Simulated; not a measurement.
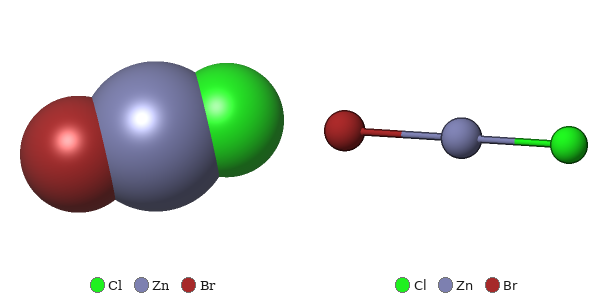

Simulated data, not a measurement (program: the program).

Two views of one molecule.

Geometry: relaxed with PBE0-D4/def2-TZVP with one coordinate held away from its value at the minimum.

Q: Which formula does it have?

A: ZnBrCl, 3 atoms: 1 zinc, 1 bromine and 1 chlorine.

Q: Count the bonded pairs by element.

A: 1 Cl–Zn, 1 Br–Zn.

Cost: the run behind this (3 atoms in its input) took 3.5 s of wall time on 4 threads (processor not recorded). The program was a development build.
